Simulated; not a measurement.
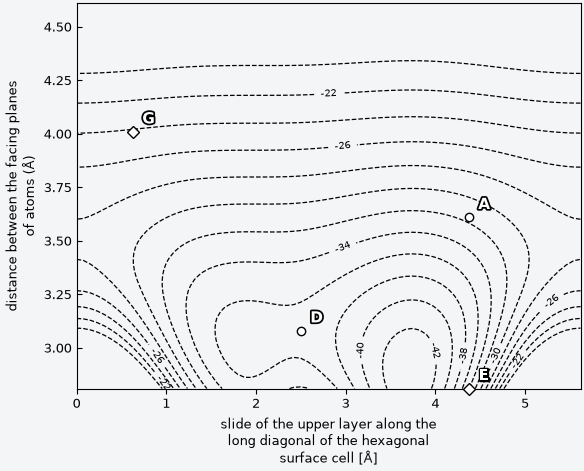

A bilayer of two WSe₂ sheets of the 1T type (6 atoms in the cell). The upper layer of a bilayer is slid along a line and lifted, both layers rigid. The first coordinate is: slide of the upper layer along the long diagonal of the hexagonal surface cell, from Se6 above Se2; the second: distance between the facing planes of atoms. The scan uses a 9 × 6 grid. Points are written as (first, second). All energies are given in meV/Å² relative to the two layers apart. These are results of an electronic-structure code, DFT PBE+D3(BJ), scalar-relativistic, plane waves, PAW, not measurements. Settings: cutoff 420 eV, k-mesh 12×12×1, gaussian smearing 0.1 eV, no spin polarisation.

The picture shows contour lines labelled in meV/Å² (none above −20), lettered points. Between grid points the surface is interpolated.

Is A the lowest point of the computed grid?

Answer. No. A lies 11.7 meV/Å² above the lowest grid point, which is at (3.75 Å, 2.81 Å).

Rank the lettered points by energy, lowest first.

Answer. D (−36.5 meV/Å²), E (−34.2 meV/Å²), A (−31.6 meV/Å²), G (−24.2 meV/Å²).

What kind of point is each of A, D, G: minimum, saddle, maximum or slope?

Answer. A: on a slope; D: saddle point; G: on a slope. (In these two coordinates alone; a stationary point may lie a little off the grid point.)

PAW datasets: the set soft_1.

Time and hardware: the run behind this (6 atoms in its input) needed 33 min of wall time on 2 threads of Intel Xeon at 2.5 GHz (Skylake/Cascade Lake). Launch command: `dft run input.yaml --threads 2 --pin off --max-ram 6144MiB --backend cpu --events-out ev --progress --plain --runs-dir out`. The host was shared, and the program was a development build.
